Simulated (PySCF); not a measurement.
**Run report: C8H10, NMR shielding calculation**

- system: C8H10, SMILES C1=CCC(C2CC2)=C1
- method: GIAO PBE0/pcSseg-1 NMR shielding, non-relativistic, gas phase (PySCF 2.14.0)

The geometry comes from this level: GFN2-xTB, NEB image 6 of 0 to 8. It belongs to a series of runs on one base structure; here: NEB image 6 of 0 to 8. Figures and captions count atoms from 1; the log counts them from 0 in places.

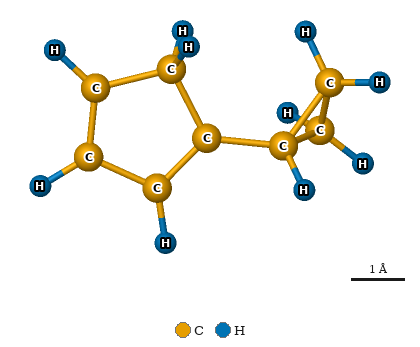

Fig. 1: The structure as given in the input (ball-and-stick view, seen at a tilt). Bond lengths as drawn: C–C 1.34 to 1.51 Å and C–H 1.08 to 1.09 Å.

Results in brief:

- outcome: converged
- total energy: −310.387155 hartree
- HOMO: −5.94 eV
- LUMO: −0.41 eV
- dipole moment: 0.75 D
- isotropic shielding, C: 27.4 to 180.6 ppm
- isotropic shielding, H: 24.9 to 31.6 ppm
- hardware: 1 CPU thread, shared host
- wall time: 62 s
- peak memory: 0.88 GiB

Input:
```
{"job": {"kind": "nmr", "xc": "PBE0", "basis": "pcSseg-1", "pop": false}, "charge": 0, "multiplicity": 1}
C      2.480500    -0.428000    -0.692300
C      2.386100     0.412100     0.346100
C      0.952000     0.750400     0.578100
C      0.242200    -0.020100    -0.497100
C     -1.220900     0.012100    -0.674900
C     -2.095300    -0.888300     0.163600
C     -2.108300     0.589600     0.390300
C      1.159200    -0.692400    -1.217800
H      3.381700    -0.855100    -1.095000
H      3.183600     0.804200     0.951500
H      0.759500     1.820900     0.482700
H      0.630100     0.447200     1.575900
H     -1.539400     0.140800    -1.704300
H     -2.954000    -1.351300    -0.297700
H     -1.601400    -1.514500     0.890900
H     -1.655300     0.964000     1.295200
H     -2.978100     1.154100     0.089000
H      0.969100    -1.339400    -2.055700
```

The first line tells a small driver script what to run in PySCF; the rest is the geometry in Å.

Launch command:
```bash
OMP_NUM_THREADS=1 python <driver script> task.json out
```

The program's output:
```
coarse grid: 14888 points
cycle   1  E = -310.2871867620  dE =  1.382e+00  |g| = 4.209e-01  |ddm| = 3.943e+00
cycle   2  E = -310.2847833055  dE =  2.403e-03  |g| = 4.506e-01  |ddm| = 9.657e-01
cycle   3  E = -310.3381195432  dE = -5.334e-02  |g| = 3.273e-02  |ddm| = 5.055e-01
cycle   4  E = -310.3381840311  dE = -6.449e-05  |g| = 2.693e-02  |ddm| = 5.476e-02
cycle   5  E = -310.3383552482  dE = -1.712e-04  |g| = 8.391e-03  |ddm| = 3.301e-02
cycle   6  E = -310.3383727886  dE = -1.754e-05  |g| = 1.203e-03  |ddm| = 9.046e-03
cycle   7  E = -310.3383731123  dE = -3.237e-07  |g| = 3.346e-04  |ddm| = 1.430e-03
final grid: 143384 points
cycle   8  E = -310.3871366133  dE = -4.430e-05  |g| = 8.212e-03  |ddm| = 4.072e-02
cycle   9  E = -310.3871330039  dE =  3.609e-06  |g| = 9.206e-03  |ddm| = 1.762e-02
cycle  10  E = -310.3871547534  dE = -2.175e-05  |g| = 5.992e-04  |ddm| = 9.272e-03
cycle  11  E = -310.3871548018  dE = -4.841e-08  |g| = 4.106e-04  |ddm| = 9.817e-04
cycle  12  E = -310.3871548448  dE = -4.300e-08  |g| = 4.698e-05  |ddm| = 3.991e-04
cycle  13  E = -310.3871548452  dE = -3.806e-10  |g| = 2.290e-05  |ddm| = 6.880e-05
```

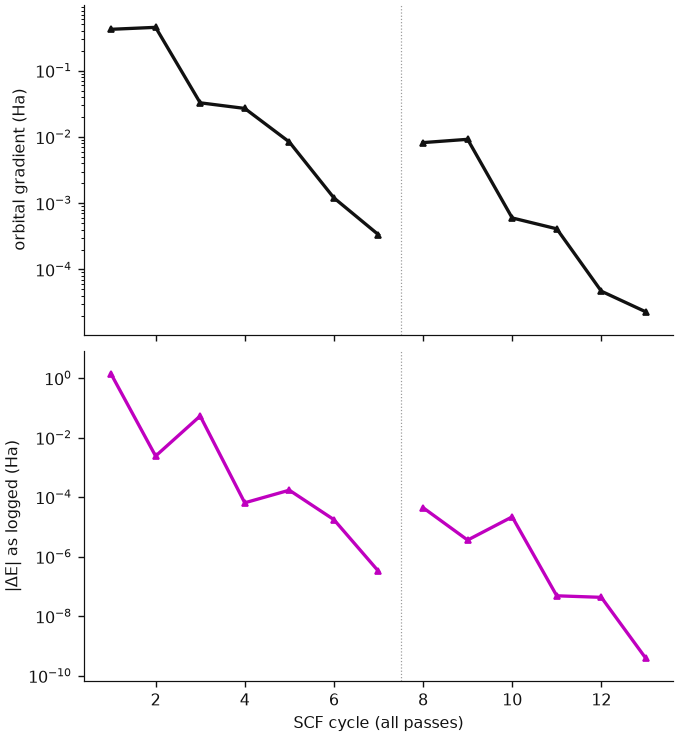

Fig. 2: Convergence of the self-consistent field: orbital gradient and size of the energy change against the SCF cycle. The dotted line marks the change from a coarse to the final integration grid. The first 7 cycles use a coarse grid, the final grid takes over at cycle 8, and the field converges after 13 cycles in all.

```
converged SCF energy = -310.3871548452

GIAO shielding tensors (ppm)
atom      isotropic    diamagn.    paramagn.     s11        s22        s33       span
  0 C       45.750     254.575    -208.825    -57.323     51.299    143.274    200.597
  1 C       50.168     255.189    -205.021    -52.563     49.284    153.784    206.347
  2 C      140.517     247.631    -107.114    126.951    138.595    156.005     29.053
  3 C       27.368     256.432    -229.064    -73.441     16.979    138.566    212.007
  4 C      173.476     244.913     -71.437    140.478    159.199    220.752     80.274
  5 C      175.210     253.370     -78.160    144.841    174.818    205.973     61.132
  6 C      180.622     253.314     -72.691    153.510    176.275    212.083     58.573
  7 C       49.950     249.553    -199.603    -52.238     59.341    142.746    194.984
  8 H       24.946      30.383      -5.438     23.518     24.114     27.204      3.686
  9 H       25.312      30.397      -5.084     23.805     25.671     26.462      2.657
 10 H       28.907      29.728      -0.821     23.443     28.952     34.325     10.882
 11 H       29.068      30.533      -1.465     23.190     30.683     33.331     10.141
 12 H       29.676      30.985      -1.309     22.397     27.657     38.975     16.578
 13 H       30.920      30.584       0.336     25.710     26.180     40.870     15.159
 14 H       31.606      31.717      -0.111     26.128     29.796     38.893     12.765
 15 H       31.005      32.259      -1.254     24.689     29.256     39.070     14.381
 16 H       30.996      29.957       1.040     24.897     26.906     41.186     16.288
 17 H       24.987      33.055      -8.067     22.366     23.513     29.082      6.716
```

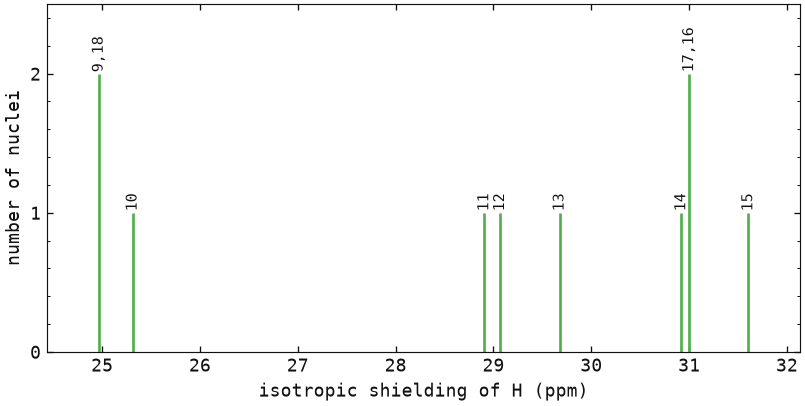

Fig. 3: Isotropic shieldings of the hydrogen nuclei in this fixed geometry, labelled by atom number; shielding grows to the right, so chemical shift grows to the left. The least shielded is H9 (24.9 ppm), the most shielded H15 (31.6 ppm).

Hardware used: one thread of Intel Xeon at 2.5 GHz. The machine was shared with other jobs.
